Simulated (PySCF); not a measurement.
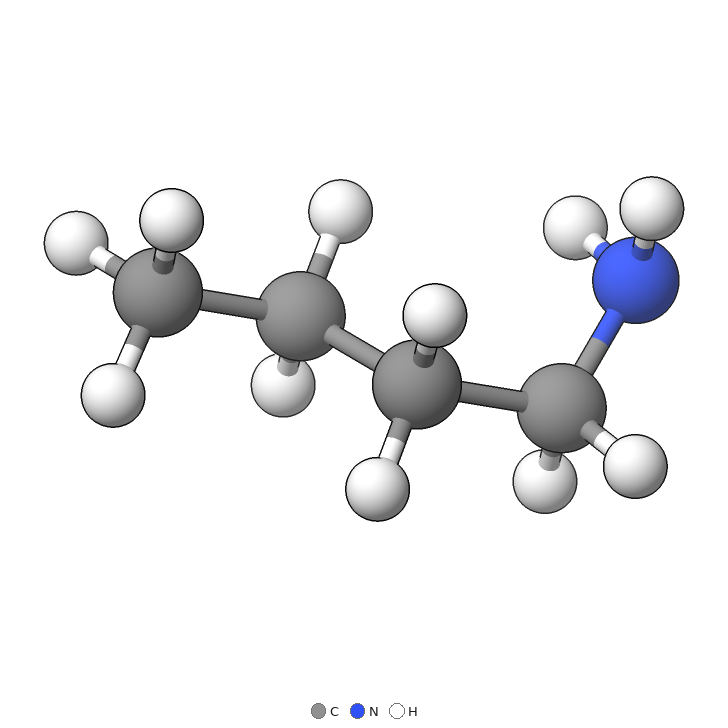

Ball-and-stick drawing of a structure. Every bond is drawn as one stick, whatever its order.

Describe the molecule.

The molecule is C₄H₁₁N. Its SMILES string is `CCCCN`. It has no ring. Among its groups: primary amine. Coordination: 4 C tetrahedral; 1 N trigonal pyramidal.

The parts below concern this one geometry. Atoms keep their numbers from picture to picture. The computed structure is the end point of a PBE0-D3(BJ)/def2-SVP optimisation. No frequency run is at hand to confirm it as a minimum.

**Shape**

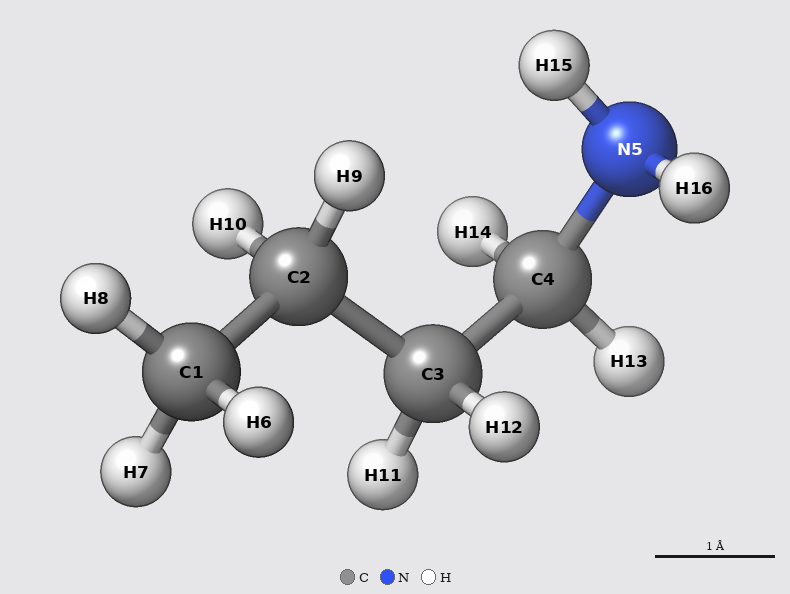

The atoms are numbered. No frequency run is at hand to confirm it as a minimum.

List the bonds and their lengths.

| bond | length (Å) | order |
| --- | --- | --- |
| C1–C2 | 1.520 | single |
| C1–H6 | 1.102 | single |
| C1–H7 | 1.102 | single |
| C1–H8 | 1.101 | single |
| C2–C3 | 1.522 | single |
| C2–H9 | 1.104 | single |
| C2–H10 | 1.105 | single |
| C3–C4 | 1.529 | single |
| C3–H11 | 1.105 | single |
| C3–H12 | 1.107 | single |
| C4–N5 | 1.449 | single |
| C4–H13 | 1.103 | single |
| C4–H14 | 1.105 | single |
| N5–H15 | 1.018 | single |
| N5–H16 | 1.019 | single |

**Electronic properties**

No frequency run is at hand to confirm it as a minimum. Properties computed with CAM-B3LYP/def2-SVPD in chloroform (IEF-PCM) (PySCF 2.14.0). Excitations: vertical, linear response.

Computed properties:

- dipole moment: 1.69 D
- HOMO energy (Kohn–Sham orbital): −8.32 eV
- LUMO energy (Kohn–Sham orbital): 1.56 eV
- HOMO–LUMO gap: 9.89 eV
- mean static polarisability: 74.1 bohr³
- lowest vertical singlet excitation: 6.57 eV
- its oscillator strength: 0.040

**NMR shielding**

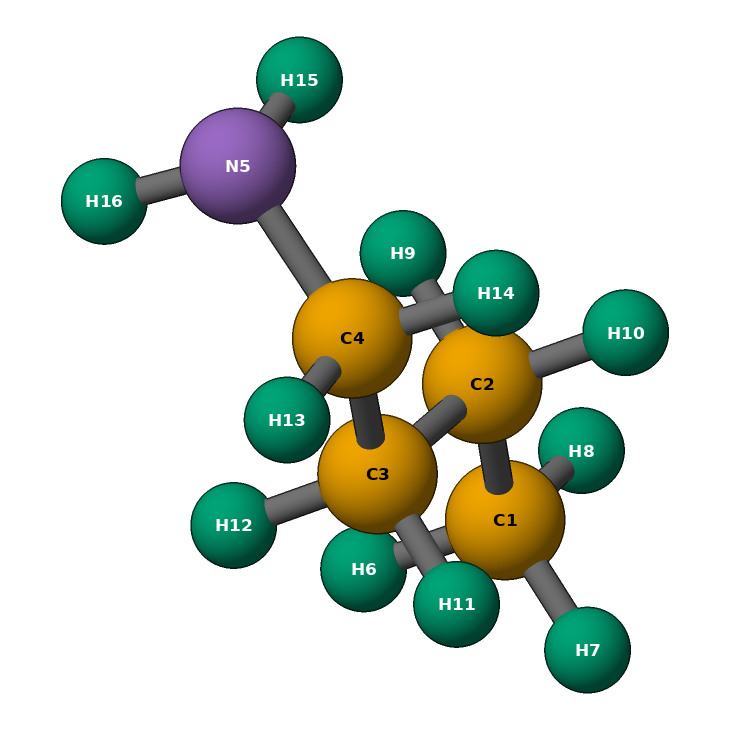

No frequency run is at hand to confirm it as a minimum. Level of theory: GIAO WP04/pcSseg-1 NMR shielding, non-relativistic, IEF-PCM chloroform (PySCF 2.14.0). Principal shieldings σ11 ≤ σ22 ≤ σ33, span Ω = σ33 − σ11, skew κ = 3(σiso − σ22)/Ω.

Give the shielding tensors of the N atoms.

| atom | σ11 | σ22 | σ33 | σiso | Ω | κ |
| --- | --- | --- | --- | --- | --- | --- |
| N5 | 185.7 | 222.6 | 249.6 | 219.3 | 63.9 | −0.16 |

Shieldings and span in ppm.

**Quadrupole coupling**

No frequency run is at hand to confirm it as a minimum. Electric field gradients from the ground-state density, PBE0/pcSseg-1 in acetone (IEF-PCM) (PySCF 2.14.0), non-relativistic apart from any core potentials.

Give the largest field-gradient component, the quadrupole coupling constant and the asymmetry for 14N at N5 (Q = 20.44 mb), 2H at H6 (Q = 2.86 mb), 2H at H7 (Q = 2.86 mb).

| atom | V_zz (a.u.) | e²qQ/h (MHz) | η |
| --- | --- | --- | --- |
| N5 | −1.099 | −5.28 | 0.14 |
| H6 | 0.290 | 0.195 | 0.02 |
| H7 | 0.290 | 0.195 | 0.02 |

**Charges**

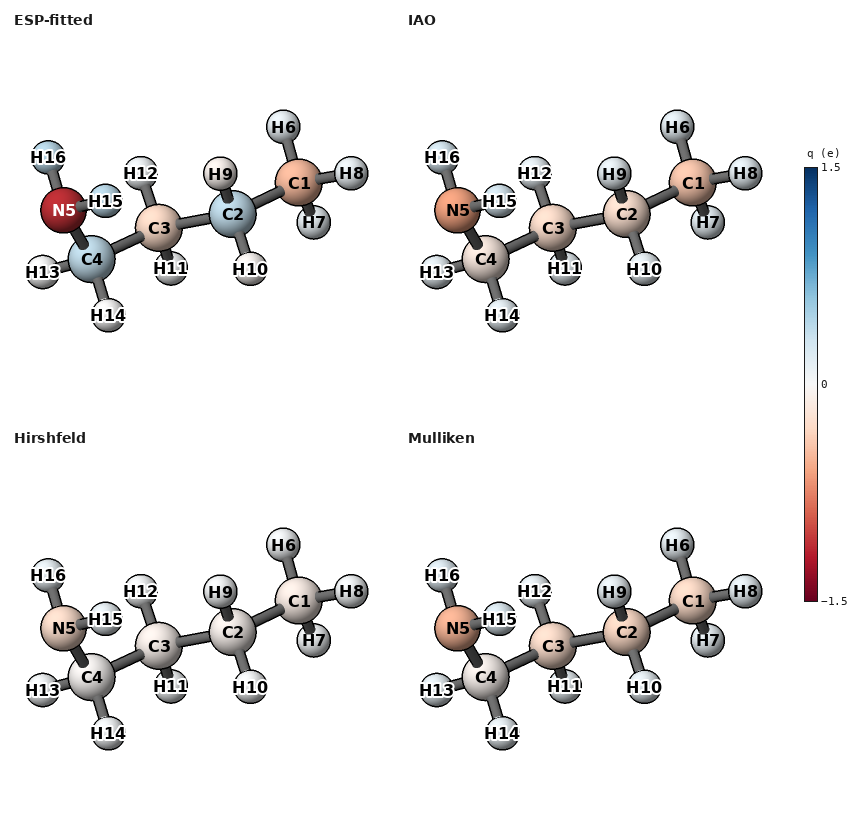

Atomic charges of one calculation by 4 schemes, on one colour scale. No frequency run is at hand to confirm it as a minimum. Computed with PBE0/pcSseg-1 in acetone (IEF-PCM) (PySCF 2.14.0).

Which scheme gives the most polar picture (largest mean size of the charges)?

Answer. The ESP-fitted charges are the largest in size here, and the Hirshfeld charges the smallest.

On which atom do the schemes disagree most?

Answer. On N5 (from −1.09 to −0.26 e).

List the charges (e), one line for each set of equivalent atoms.

```tsv
atom	ESP-fitted	IAO	Hirshfeld	Mulliken
C1	−0.48	−0.41	−0.12	−0.28
C2	0.36	−0.25	−0.07	−0.30
C3	−0.29	−0.27	−0.07	−0.27
C4	0.37	−0.14	−0.03	−0.06
N5	−1.09	−0.60	−0.26	−0.51
H6	0.11	0.13	0.04	0.11
H7	0.11	0.13	0.04	0.11
H8	0.10	0.14	0.04	0.12
H9	−0.06	0.12	0.03	0.11
H10	−0.04	0.12	0.03	0.12
H11	0.03	0.13	0.04	0.11
H12	0.07	0.12	0.03	0.11
H13	0.00	0.13	0.04	0.12
H14	0.00	0.13	0.04	0.12
H15	0.39	0.25	0.11	0.19
H16	0.40	0.25	0.11	0.18
```

Mulliken values depend strongly on the basis set and can even reverse the polarity of a bond.

Wall times with 16 atoms in the input: WP04/pcSseg-1 NMR shielding, 35 s; PBE0/pcSseg-1 NMR shielding, 37 s; TDDFT CAM-B3LYP/def2-SVPD, 57 s; PBE0-D3(BJ)/def2-SVP geometry optimisation, 63 s. They ran on one thread (processor not recorded). This isn't a like-for-like benchmark.
